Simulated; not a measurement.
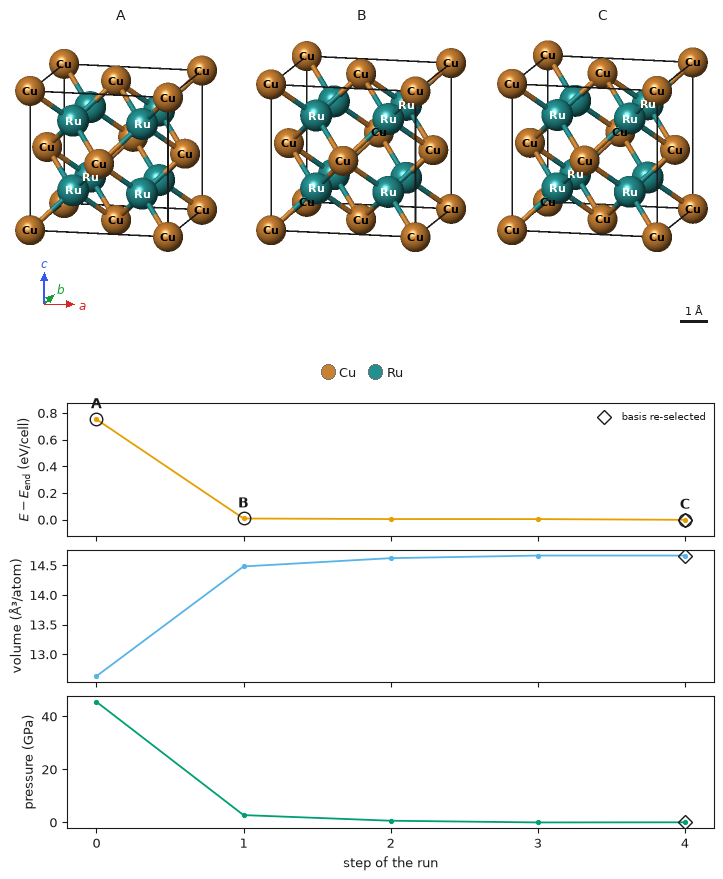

Frames of a relaxation of solid CuRu2 (built on the fluorite_225 type) (coarse preliminary run), marked on the history of the run. Style: ball-and-stick. Shown: the conventional cell (4 times the calculation's cell), slightly off an axis. Lengths and directions refer to the drawn axes.

Case: fluorite type (Fm-3m, No. 225).

The calculation used DFT r2SCAN, scalar-relativistic, plane waves, PAW. (plane-wave cutoff 500 eV; k-point mesh 6 × 6 × 6; occupations gaussian; smearing width 0.1 eV; no spin polarisation; cell and atoms relaxed; force threshold 0.04 eV/Å; at most 70 steps)

Describe the path.

Answer. After 3 accepted moves (4 points after the start) the energy has fallen by 0.754 eV per cell of the calculation. All forces vanish by symmetry, so only the cell relaxes. Pressure: 45.53 GPa at the start and 0.06 GPa at the end. The SCF was repeated once at an unchanged geometry on a basis and grid sized afresh for the cell, which shifted the energy by 5.6 meV per cell of the calculation at most. The atoms keep their places relative to the cell (all moves are under 0.005 Å). The volume changes by +16.1 %, with a = b = c 5.332 → 5.604 Å (+5.1 %). Near-neighbour distances that change, for instance: Ru–Ru 2.666 → 2.802 Å, Cu–Ru 2.309 → 2.427 Å. The space group stays Fm-3m (No. 225). Energy changes below include the shifts from bases selected anew. From step 0 to 1: volume +14.7 %, energy −0.744 eV per cell of the calculation. From step 1 to 4: volume +1.3 %, energy −10.0 meV per cell of the calculation.

The r2SCAN cell relaxation behind this (3 atoms in its input) took 19 s of wall time on one thread of Arm Neoverse V1, with a peak memory of 0.44 GiB. Command: `dft run input.yaml --threads 1 --pin off --max-ram 2560MiB --backend cpu --events-out ev --progress --plain --runs-dir out`. The host was shared, and the program was a development build.
